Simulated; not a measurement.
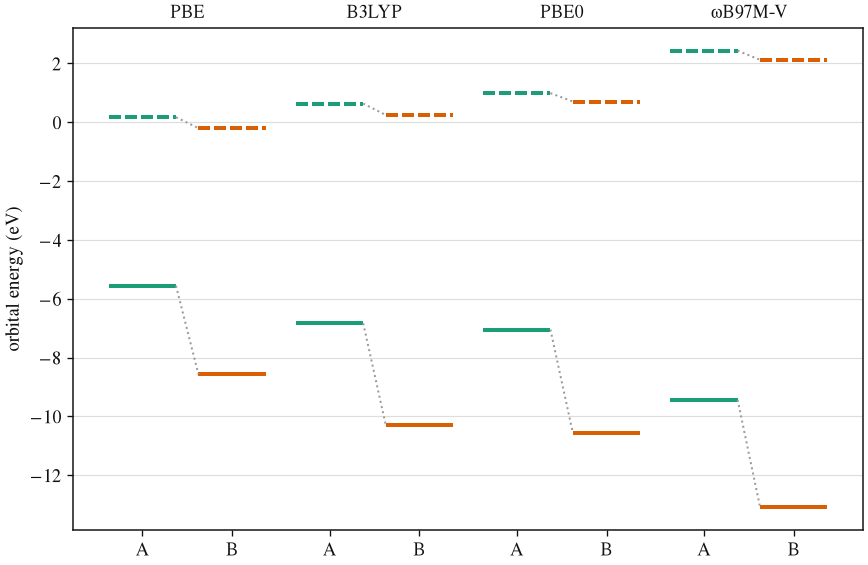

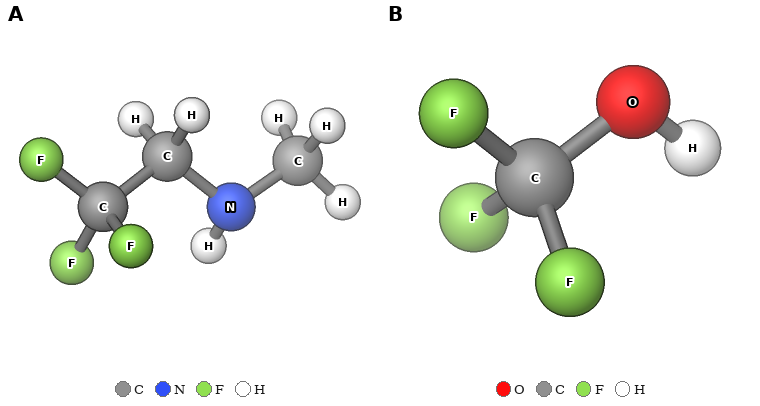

One change: A, C₃H₆F₃N (SMILES CNCC(F)(F)F), becomes B, CHF₃O (SMILES OC(F)(F)F). C₂H₆N (bound through C) on C is replaced by OH. HOMO (solid) and LUMO (dashed) computed in def2-TZVPP at PBE0-D4/def2-TZVP geometries, both minima by their frequencies, gas phase. Empty levels above zero depend strongly on the basis.

What does the change do to HOMO and LUMO?

PBE: the HOMO falls by 3.01 eV, the LUMO falls by 0.37 eV, and the separation goes from 5.73 to 8.37 eV. B3LYP: the HOMO falls by 3.45 eV, the LUMO falls by 0.39 eV, and the separation goes from 7.47 to 10.54 eV. PBE0: the HOMO falls by 3.52 eV, the LUMO falls by 0.29 eV, and the separation goes from 8.04 to 11.27 eV. ωB97M-V: the HOMO falls by 3.65 eV, the LUMO falls by 0.31 eV, and the separation goes from 11.88 to 15.21 eV.

Do the functionals agree on the effect?

They agree on the direction for both levels; the HOMO shift lies between −3.65 and −3.01 eV and the LUMO shift between −0.39 and −0.29 eV, while the separations themselves differ by up to 6.8 eV between functionals.

Note: one conformer of each flexible molecule.
